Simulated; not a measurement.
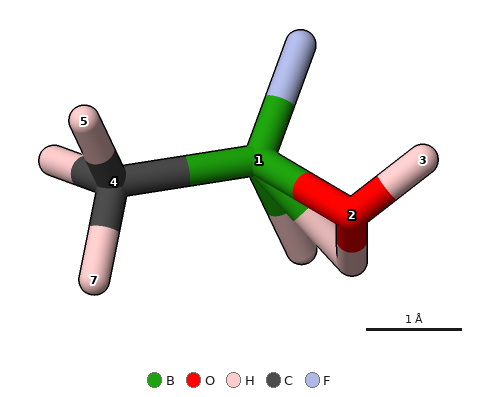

**Figure 1.** The input geometry (stick view, seen at a tilt; atoms are numbered from 1 in the order of the input).

**Run report: CH6BFO, molecular dynamics (part 1 of 4)**

The run: molecular dynamics of CH6BFO. Method and program: RHF/6-31G*.

It belongs to a series of runs on one base structure; here: dynamics from the highest image of the converged band. Figures and captions count atoms from 1; the log counts them from 0 in places.

## The input
```yaml
crystal:
  periodic: [false, false, false]
  atoms:
    - { symbol: B, position_ang: [0.02977, 0.268492, 0.060886] }
    - { symbol: O, position_ang: [0.111689, 0.125051, 1.61351] }
    - { symbol: H, position_ang: [-0.709952, -0.215762, 1.954195] }
    - { symbol: C, position_ang: [1.369632, -0.06845, -0.697671] }
    - { symbol: H, position_ang: [1.535538, -1.144174, -0.68422] }
    - { symbol: H, position_ang: [1.327634, 0.243691, -1.737497] }
    - { symbol: H, position_ang: [2.233528, 0.403152, -0.239537] }
    - { symbol: F, position_ang: [-1.152392, -0.214536, -0.373579] }
    - { symbol: H, position_ang: [-0.110322, 1.647194, 0.198334] }
    - { symbol: H, position_ang: [-0.061423, 1.236042, 1.135378] }
basis:
  gaussian: { orbitals: "6-31G*" }
hamiltonian:
  xc: hf
md:
  timestep: 0.5
  n_steps: 200
  ensemble: nve
  temperature: 300.0
  initial_velocities: maxwell_boltzmann
  seed: 2599
```

Hardware: 1 thread of Arm Neoverse V1, 24 GiB of memory available, shared host.

Launch command:
```bash
dft run input.yaml --threads 1 --pin off --max-ram 2048MiB --backend cpu --events-out ev --progress --plain --runs-dir out
```

## Log
```
Engine: dft, aarch64-unknown-linux-gnu
Functional definition: HF
  exchange = exact_x
  correlation = 0
805 factors; integrals over basis functions are off by at most 5.5e-4 eV
mean field evaluation 1: about -6536.7307 eV, gradient 3.8e1 eV
mean field evaluation 2: about -6536.7791 eV, gradient 3.8e1 eV
mean field evaluation 4: about -6539.6723 eV, gradient 3.3e0 eV
mean field evaluation 8: about -6539.7056 eV, gradient 1.2e-4 eV
mean field -6539.70564763 eV, -240.3297497788 hartree, gradient 1.7e-5 eV, S^2 0.000000; 0 other end points of the search recorded, 0 dependent functions left out
the calculation of the forces begins
reference -6539.70564763 eV, -240.3297497788 hartree; 17, 17 occupied and 55, 55 virtual orbitals, 805 factors
md step     0: t =     0.00 fs  T =   300.0 K  F+E_penalty+E_count = -6539.70564763 eV  E_kin = 0.310224 eV  conserved = -6539.39542364 eV  (32 SCF iters)
these checks for a lower state are left out or cut short: starts, cluster_reference, orbital_swaps, neighbouring_geometries, increment
805 factors; integrals over basis functions are off by at most 5.5e-4 eV
mean field evaluation 16: about -6539.7014 eV, gradient 8.4e-6 eV
mean field -6539.70140582 eV, -240.3295938950 hartree, gradient 1.0e-5 eV, S^2 0.000000; 0 other end points of the search recorded, 0 dependent functions left out
the calculation of the forces begins
reference -6539.70140582 eV, -240.3295938950 hartree; 17, 17 occupied and 55, 55 virtual orbitals, 805 factors
md step     1: t =     0.50 fs  T =   295.9 K  F+E_penalty+E_count = -6539.70140582 eV  E_kin = 0.306023 eV  conserved = -6539.39538312 eV  (26 SCF iters)
[... from here on the SCF iterations and repeated set-up lines of each step are left out, up to the last step ...]
md step     2: t =     1.00 fs  T =   284.3 K  F+E_penalty+E_count = -6539.68923307 eV  E_kin = 0.293951 eV  conserved = -6539.39528197 eV  (26 SCF iters)
md step     3: t =     1.50 fs  T =   266.5 K  F+E_penalty+E_count = -6539.67070387 eV  E_kin = 0.275560 eV  conserved = -6539.39514383 eV  (25 SCF iters)
md step     4: t =     2.00 fs  T =   244.6 K  F+E_penalty+E_count = -6539.64798281 eV  E_kin = 0.252983 eV  conserved = -6539.39499938 eV  (25 SCF iters)
md step     5: t =     2.50 fs  T =   220.9 K  F+E_penalty+E_count = -6539.62334720 eV  E_kin = 0.228473 eV  conserved = -6539.39487454 eV  (25 SCF iters)
md step     6: t =     3.00 fs  T =   197.3 K  F+E_penalty+E_count = -6539.59878350 eV  E_kin = 0.204002 eV  conserved = -6539.39478127 eV  (25 SCF iters)
md step     7: t =     3.50 fs  T =   175.1 K  F+E_penalty+E_count = -6539.57579606 eV  E_kin = 0.181080 eV  conserved = -6539.39471634 eV  (25 SCF iters)
md step     8: t =     4.00 fs  T =   155.5 K  F+E_penalty+E_count = -6539.55544962 eV  E_kin = 0.160782 eV  conserved = -6539.39466756 eV  (25 SCF iters)
md step     9: t =     4.50 fs  T =   139.2 K  F+E_penalty+E_count = -6539.53855173 eV  E_kin = 0.143929 eV  conserved = -6539.39462303 eV  (25 SCF iters)
md step    10: t =     5.00 fs  T =   126.9 K  F+E_penalty+E_count = -6539.52583503 eV  E_kin = 0.131257 eV  conserved = -6539.39457786 eV  (25 SCF iters)
md step    11: t =     5.50 fs  T =   119.4 K  F+E_penalty+E_count = -6539.51803683 eV  E_kin = 0.123502 eV  conserved = -6539.39453488 eV  (25 SCF iters)
md step    12: t =     6.00 fs  T =   117.4 K  F+E_penalty+E_count = -6539.51585769 eV  E_kin = 0.121356 eV  conserved = -6539.39450161 eV  (25 SCF iters)
md step    13: t =     6.50 fs  T =   121.2 K  F+E_penalty+E_count = -6539.51984908 eV  E_kin = 0.125364 eV  conserved = -6539.39448468 eV  (25 SCF iters)
md step    14: t =     7.00 fs  T =   131.4 K  F+E_penalty+E_count = -6539.53031244 eV  E_kin = 0.135827 eV  conserved = -6539.39448579 eV  (26 SCF iters)
md step    15: t =     7.50 fs  T =   147.7 K  F+E_penalty+E_count = -6539.54727580 eV  E_kin = 0.152776 eV  conserved = -6539.39450007 eV  (32 SCF iters)
md step    16: t =     8.00 fs  T =   170.3 K  F+E_penalty+E_count = -6539.57057404 eV  E_kin = 0.176056 eV  conserved = -6539.39451822 eV  (32 SCF iters)
md step    17: t =     8.50 fs  T =   198.7 K  F+E_penalty+E_count = -6539.60000597 eV  E_kin = 0.205475 eV  conserved = -6539.39453135 eV  (32 SCF iters)
md step    18: t =     9.00 fs  T =   233.0 K  F+E_penalty+E_count = -6539.63549295 eV  E_kin = 0.240954 eV  conserved = -6539.39453880 eV  (32 SCF iters)
md step    19: t =     9.50 fs  T =   273.3 K  F+E_penalty+E_count = -6539.67712529 eV  E_kin = 0.282568 eV  conserved = -6539.39455741 eV  (32 SCF iters)
md step    20: t =    10.00 fs  T =   319.5 K  F+E_penalty+E_count = -6539.72496675 eV  E_kin = 0.330338 eV  conserved = -6539.39462846 eV  (32 SCF iters)
md step    21: t =    10.50 fs  T =   371.1 K  F+E_penalty+E_count = -6539.77852384 eV  E_kin = 0.383710 eV  conserved = -6539.39481393 eV  (32 SCF iters)
md step    22: t =    11.00 fs  T =   426.3 K  F+E_penalty+E_count = -6539.83595113 eV  E_kin = 0.440786 eV  conserved = -6539.39516509 eV  (33 SCF iters)
md step    23: t =    11.50 fs  T =   481.4 K  F+E_penalty+E_count = -6539.89347903 eV  E_kin = 0.497839 eV  conserved = -6539.39564022 eV  (31 SCF iters)
md step    24: t =    12.00 fs  T =   532.1 K  F+E_penalty+E_count = -6539.94621763 eV  E_kin = 0.550220 eV  conserved = -6539.39599733 eV  (30 SCF iters)
md step    25: t =    12.50 fs  T =   576.2 K  F+E_penalty+E_count = -6539.99167016 eV  E_kin = 0.595851 eV  conserved = -6539.39581918 eV  (31 SCF iters)
md step    26: t =    13.00 fs  T =   619.2 K  F+E_penalty+E_count = -6540.03517694 eV  E_kin = 0.640265 eV  conserved = -6539.39491232 eV  (31 SCF iters)
md step    27: t =    13.50 fs  T =   674.6 K  F+E_penalty+E_count = -6540.09150271 eV  E_kin = 0.697605 eV  conserved = -6539.39389786 eV  (31 SCF iters)
md step    28: t =    14.00 fs  T =   755.5 K  F+E_penalty+E_count = -6540.17527660 eV  E_kin = 0.781298 eV  conserved = -6539.39397881 eV  (31 SCF iters)
md step    29: t =    14.50 fs  T =   859.9 K  F+E_penalty+E_count = -6540.28476776 eV  E_kin = 0.889236 eV  conserved = -6539.39553143 eV  (30 SCF iters)
md step    30: t =    15.00 fs  T =   967.3 K  F+E_penalty+E_count = -6540.39767756 eV  E_kin = 1.000219 eV  conserved = -6539.39745875 eV  (31 SCF iters)
md step    31: t =    15.50 fs  T =  1052.4 K  F+E_penalty+E_count = -6540.48670864 eV  E_kin = 1.088263 eV  conserved = -6539.39844613 eV  (30 SCF iters)
md step    32: t =    16.00 fs  T =  1102.5 K  F+E_penalty+E_count = -6540.53826367 eV  E_kin = 1.140097 eV  conserved = -6539.39816687 eV  (31 SCF iters)
md step    33: t =    16.50 fs  T =  1122.3 K  F+E_penalty+E_count = -6540.55765399 eV  E_kin = 1.160544 eV  conserved = -6539.39710969 eV  (31 SCF iters)
md step    34: t =    17.00 fs  T =  1127.9 K  F+E_penalty+E_count = -6540.56226446 eV  E_kin = 1.166367 eV  conserved = -6539.39589705 eV  (30 SCF iters)
md step    35: t =    17.50 fs  T =  1138.3 K  F+E_penalty+E_count = -6540.57207205 eV  E_kin = 1.177127 eV  conserved = -6539.39494488 eV  (31 SCF iters)
md step    36: t =    18.00 fs  T =  1168.6 K  F+E_penalty+E_count = -6540.60289542 eV  E_kin = 1.208438 eV  conserved = -6539.39445737 eV  (31 SCF iters)
md step    37: t =    18.50 fs  T =  1226.6 K  F+E_penalty+E_count = -6540.66287596 eV  E_kin = 1.268366 eV  conserved = -6539.39451029 eV  (31 SCF iters)
md step    38: t =    19.00 fs  T =  1311.3 K  F+E_penalty+E_count = -6540.75109811 eV  E_kin = 1.355996 eV  conserved = -6539.39510235 eV  (31 SCF iters)
md step    39: t =    19.50 fs  T =  1413.3 K  F+E_penalty+E_count = -6540.85759604 eV  E_kin = 1.461444 eV  conserved = -6539.39615187 eV  (31 SCF iters)
md step    40: t =    20.00 fs  T =  1515.7 K  F+E_penalty+E_count = -6540.96477330 eV  E_kin = 1.567328 eV  conserved = -6539.39744495 eV  (31 SCF iters)
md step    41: t =    20.50 fs  T =  1598.0 K  F+E_penalty+E_count = -6541.05098785 eV  E_kin = 1.652434 eV  conserved = -6539.39855364 eV  (31 SCF iters)
md step    42: t =    21.00 fs  T =  1642.6 K  F+E_penalty+E_count = -6541.09738225 eV  E_kin = 1.698545 eV  conserved = -6539.39883681 eV  (30 SCF iters)
md step    43: t =    21.50 fs  T =  1643.8 K  F+E_penalty+E_count = -6541.09755116 eV  E_kin = 1.699771 eV  conserved = -6539.39778037 eV  (30 SCF iters)
md step    44: t =    22.00 fs  T =  1614.0 K  F+E_penalty+E_count = -6541.06469962 eV  E_kin = 1.668969 eV  conserved = -6539.39573099 eV  (32 SCF iters)
md step    45: t =    22.50 fs  T =  1578.3 K  F+E_penalty+E_count = -6541.02624644 eV  E_kin = 1.632096 eV  conserved = -6539.39414997 eV  (31 SCF iters)
md step    46: t =    23.00 fs  T =  1556.2 K  F+E_penalty+E_count = -6541.00357377 eV  E_kin = 1.609272 eV  conserved = -6539.39430227 eV  (31 SCF iters)
md step    47: t =    23.50 fs  T =  1546.6 K  F+E_penalty+E_count = -6540.99499068 eV  E_kin = 1.599266 eV  conserved = -6539.39572474 eV  (31 SCF iters)
md step    48: t =    24.00 fs  T =  1532.6 K  F+E_penalty+E_count = -6540.98170069 eV  E_kin = 1.584810 eV  conserved = -6539.39689074 eV  (31 SCF iters)
md step    49: t =    24.50 fs  T =  1500.4 K  F+E_penalty+E_count = -6540.94843341 eV  E_kin = 1.551482 eV  conserved = -6539.39695143 eV  (31 SCF iters)
md step    50: t =    25.00 fs  T =  1450.1 K  F+E_penalty+E_count = -6540.89571158 eV  E_kin = 1.499569 eV  conserved = -6539.39614251 eV  (31 SCF iters)
md step    51: t =    25.50 fs  T =  1394.4 K  F+E_penalty+E_count = -6540.83699939 eV  E_kin = 1.441898 eV  conserved = -6539.39510122 eV  (31 SCF iters)
md step    52: t =    26.00 fs  T =  1349.1 K  F+E_penalty+E_count = -6540.78941149 eV  E_kin = 1.395097 eV  conserved = -6539.39431418 eV  (32 SCF iters)
md step    53: t =    26.50 fs  T =  1326.9 K  F+E_penalty+E_count = -6540.76610548 eV  E_kin = 1.372101 eV  conserved = -6539.39400454 eV  (31 SCF iters)
md step    54: t =    27.00 fs  T =  1332.9 K  F+E_penalty+E_count = -6540.77252344 eV  E_kin = 1.378305 eV  conserved = -6539.39421810 eV  (31 SCF iters)
md step    55: t =    27.50 fs  T =  1364.1 K  F+E_penalty+E_count = -6540.80547855 eV  E_kin = 1.410568 eV  conserved = -6539.39491085 eV  (31 SCF iters)
md step    56: t =    28.00 fs  T =  1409.8 K  F+E_penalty+E_count = -6540.85385826 eV  E_kin = 1.457895 eV  conserved = -6539.39596323 eV  (31 SCF iters)
md step    57: t =    28.50 fs  T =  1454.1 K  F+E_penalty+E_count = -6540.90073821 eV  E_kin = 1.503627 eV  conserved = -6539.39711073 eV  (31 SCF iters)
md step    58: t =    29.00 fs  T =  1479.6 K  F+E_penalty+E_count = -6540.92786120 eV  E_kin = 1.530006 eV  conserved = -6539.39785471 eV  (31 SCF iters)
md step    59: t =    29.50 fs  T =  1475.7 K  F+E_penalty+E_count = -6540.92351578 eV  E_kin = 1.525960 eV  conserved = -6539.39755577 eV  (31 SCF iters)
md step    60: t =    30.00 fs  T =  1446.6 K  F+E_penalty+E_count = -6540.89187445 eV  E_kin = 1.495894 eV  conserved = -6539.39598007 eV  (31 SCF iters)
md step    61: t =    30.50 fs  T =  1413.4 K  F+E_penalty+E_count = -6540.85559634 eV  E_kin = 1.461565 eV  conserved = -6539.39403168 eV  (31 SCF iters)
md step    62: t =    31.00 fs  T =  1401.1 K  F+E_penalty+E_count = -6540.84224659 eV  E_kin = 1.448858 eV  conserved = -6539.39338892 eV  (31 SCF iters)
md step    63: t =    31.50 fs  T =  1417.9 K  F+E_penalty+E_count = -6540.86092087 eV  E_kin = 1.466253 eV  conserved = -6539.39466781 eV  (31 SCF iters)
md step    64: t =    32.00 fs  T =  1447.9 K  F+E_penalty+E_count = -6540.89383081 eV  E_kin = 1.497214 eV  conserved = -6539.39661718 eV  (31 SCF iters)
md step    65: t =    32.50 fs  T =  1465.7 K  F+E_penalty+E_count = -6540.91330757 eV  E_kin = 1.515617 eV  conserved = -6539.39769059 eV  (33 SCF iters)
md step    66: t =    33.00 fs  T =  1456.6 K  F+E_penalty+E_count = -6540.90376193 eV  E_kin = 1.506277 eV  conserved = -6539.39748457 eV  (32 SCF iters)
md step    67: t =    33.50 fs  T =  1423.4 K  F+E_penalty+E_count = -6540.86842571 eV  E_kin = 1.471917 eV  conserved = -6539.39650843 eV  (32 SCF iters)
md step    68: t =    34.00 fs  T =  1380.1 K  F+E_penalty+E_count = -6540.82255584 eV  E_kin = 1.427155 eV  conserved = -6539.39540077 eV  (32 SCF iters)
md step    69: t =    34.50 fs  T =  1343.5 K  F+E_penalty+E_count = -6540.78386459 eV  E_kin = 1.389309 eV  conserved = -6539.39455564 eV  (31 SCF iters)
md step    70: t =    35.00 fs  T =  1326.8 K  F+E_penalty+E_count = -6540.76613301 eV  E_kin = 1.371997 eV  conserved = -6539.39413557 eV  (31 SCF iters)
md step    71: t =    35.50 fs  T =  1336.6 K  F+E_penalty+E_count = -6540.77631898 eV  E_kin = 1.382131 eV  conserved = -6539.39418828 eV  (31 SCF iters)
md step    72: t =    36.00 fs  T =  1372.1 K  F+E_penalty+E_count = -6540.81361364 eV  E_kin = 1.418898 eV  conserved = -6539.39471577 eV  (31 SCF iters)
md step    73: t =    36.50 fs  T =  1425.3 K  F+E_penalty+E_count = -6540.86947494 eV  E_kin = 1.473829 eV  conserved = -6539.39564599 eV  (31 SCF iters)
md step    74: t =    37.00 fs  T =  1481.8 K  F+E_penalty+E_count = -6540.92905210 eV  E_kin = 1.532329 eV  conserved = -6539.39672311 eV  (31 SCF iters)
md step    75: t =    37.50 fs  T =  1526.1 K  F+E_penalty+E_count = -6540.97553844 eV  E_kin = 1.578124 eV  conserved = -6539.39741403 eV  (31 SCF iters)
md step    76: t =    38.00 fs  T =  1548.6 K  F+E_penalty+E_count = -6540.99845685 eV  E_kin = 1.601372 eV  conserved = -6539.39708524 eV  (31 SCF iters)
md step    77: t =    38.50 fs  T =  1554.0 K  F+E_penalty+E_count = -6541.00264831 eV  E_kin = 1.606970 eV  conserved = -6539.39567793 eV  (31 SCF iters)
md step    78: t =    39.00 fs  T =  1560.6 K  F+E_penalty+E_count = -6541.00816069 eV  E_kin = 1.613836 eV  conserved = -6539.39432442 eV  (31 SCF iters)
md step    79: t =    39.50 fs  T =  1585.1 K  F+E_penalty+E_count = -6541.03361958 eV  E_kin = 1.639101 eV  conserved = -6539.39451836 eV  (31 SCF iters)
md step    80: t =    40.00 fs  T =  1624.1 K  F+E_penalty+E_count = -6541.07568231 eV  E_kin = 1.679442 eV  conserved = -6539.39624030 eV  (31 SCF iters)
md step    81: t =    40.50 fs  T =  1655.2 K  F+E_penalty+E_count = -6541.10946541 eV  E_kin = 1.711561 eV  conserved = -6539.39790406 eV  (31 SCF iters)
md step    82: t =    41.00 fs  T =  1655.9 K  F+E_penalty+E_count = -6541.11057452 eV  E_kin = 1.712315 eV  conserved = -6539.39825998 eV  (31 SCF iters)
md step    83: t =    41.50 fs  T =  1620.8 K  F+E_penalty+E_count = -6541.07343900 eV  E_kin = 1.676079 eV  conserved = -6539.39735962 eV  (31 SCF iters)
md step    84: t =    42.00 fs  T =  1562.3 K  F+E_penalty+E_count = -6541.01154949 eV  E_kin = 1.615593 eV  conserved = -6539.39595650 eV  (31 SCF iters)
md step    85: t =    42.50 fs  T =  1500.8 K  F+E_penalty+E_count = -6540.94670531 eV  E_kin = 1.551967 eV  conserved = -6539.39473787 eV  (30 SCF iters)
md step    86: t =    43.00 fs  T =  1454.7 K  F+E_penalty+E_count = -6540.89838068 eV  E_kin = 1.504322 eV  conserved = -6539.39405903 eV  (31 SCF iters)
md step    87: t =    43.50 fs  T =  1434.9 K  F+E_penalty+E_count = -6540.87778468 eV  E_kin = 1.483778 eV  conserved = -6539.39400637 eV  (33 SCF iters)
md step    88: t =    44.00 fs  T =  1442.4 K  F+E_penalty+E_count = -6540.88612476 eV  E_kin = 1.491597 eV  conserved = -6539.39452795 eV  (32 SCF iters)
md step    89: t =    44.50 fs  T =  1469.7 K  F+E_penalty+E_count = -6540.91527521 eV  E_kin = 1.519772 eV  conserved = -6539.39550286 eV  (31 SCF iters)
md step    90: t =    45.00 fs  T =  1502.0 K  F+E_penalty+E_count = -6540.94985240 eV  E_kin = 1.553150 eV  conserved = -6539.39670258 eV  (30 SCF iters)
md step    91: t =    45.50 fs  T =  1521.7 K  F+E_penalty+E_count = -6540.97122196 eV  E_kin = 1.573544 eV  conserved = -6539.39767825 eV  (31 SCF iters)
md step    92: t =    46.00 fs  T =  1515.4 K  F+E_penalty+E_count = -6540.96484572 eV  E_kin = 1.567085 eV  conserved = -6539.39776072 eV  (31 SCF iters)
md step    93: t =    46.50 fs  T =  1483.2 K  F+E_penalty+E_count = -6540.93030552 eV  E_kin = 1.533794 eV  conserved = -6539.39651178 eV  (32 SCF iters)
md step    94: t =    47.00 fs  T =  1443.1 K  F+E_penalty+E_count = -6540.88683567 eV  E_kin = 1.492275 eV  conserved = -6539.39456082 eV  (32 SCF iters)
md step    95: t =    47.50 fs  T =  1421.1 K  F+E_penalty+E_count = -6540.86309111 eV  E_kin = 1.469509 eV  conserved = -6539.39358161 eV  (32 SCF iters)
md step    96: t =    48.00 fs  T =  1429.9 K  F+E_penalty+E_count = -6540.87318779 eV  E_kin = 1.478675 eV  conserved = -6539.39451292 eV  (32 SCF iters)
md step    97: t =    48.50 fs  T =  1457.7 K  F+E_penalty+E_count = -6540.90370224 eV  E_kin = 1.507386 eV  conserved = -6539.39631613 eV  (31 SCF iters)
md step    98: t =    49.00 fs  T =  1480.1 K  F+E_penalty+E_count = -6540.92791711 eV  E_kin = 1.530530 eV  conserved = -6539.39738721 eV  (31 SCF iters)
md step    99: t =    49.50 fs  T =  1481.1 K  F+E_penalty+E_count = -6540.92882202 eV  E_kin = 1.531555 eV  conserved = -6539.39726709 eV  (31 SCF iters)
md step   100: t =    50.00 fs  T =  1460.7 K  F+E_penalty+E_count = -6540.90698361 eV  E_kin = 1.510478 eV  conserved = -6539.39650579 eV  (31 SCF iters)
md step   101: t =    50.50 fs  T =  1429.0 K  F+E_penalty+E_count = -6540.87342122 eV  E_kin = 1.477674 eV  conserved = -6539.39574745 eV  (31 SCF iters)
md step   102: t =    51.00 fs  T =  1397.1 K  F+E_penalty+E_count = -6540.83996607 eV  E_kin = 1.444666 eV  conserved = -6539.39529997 eV  (31 SCF iters)
md step   103: t =    51.50 fs  T =  1372.1 K  F+E_penalty+E_count = -6540.81403171 eV  E_kin = 1.418819 eV  conserved = -6539.39521285 eV  (31 SCF iters)
md step   104: t =    52.00 fs  T =  1355.7 K  F+E_penalty+E_count = -6540.79734490 eV  E_kin = 1.401884 eV  conserved = -6539.39546069 eV  (32 SCF iters)
md step   105: t =    52.50 fs  T =  1344.3 K  F+E_penalty+E_count = -6540.78616101 eV  E_kin = 1.390149 eV  conserved = -6539.39601180 eV  (32 SCF iters)
md step   106: t =    53.00 fs  T =  1329.9 K  F+E_penalty+E_count = -6540.77195576 eV  E_kin = 1.375200 eV  conserved = -6539.39675563 eV  (33 SCF iters)
md step   107: t =    53.50 fs  T =  1301.9 K  F+E_penalty+E_count = -6540.74361117 eV  E_kin = 1.346252 eV  conserved = -6539.39735924 eV  (32 SCF iters)
md step   108: t =    54.00 fs  T =  1253.1 K  F+E_penalty+E_count = -6540.69300508 eV  E_kin = 1.295773 eV  conserved = -6539.39723162 eV  (33 SCF iters)
```

Time and hardware: the run behind this (10 atoms in its input) took 3.1 min of wall time on one thread of Arm Neoverse V1. The machine was shared, and the program was a development build.
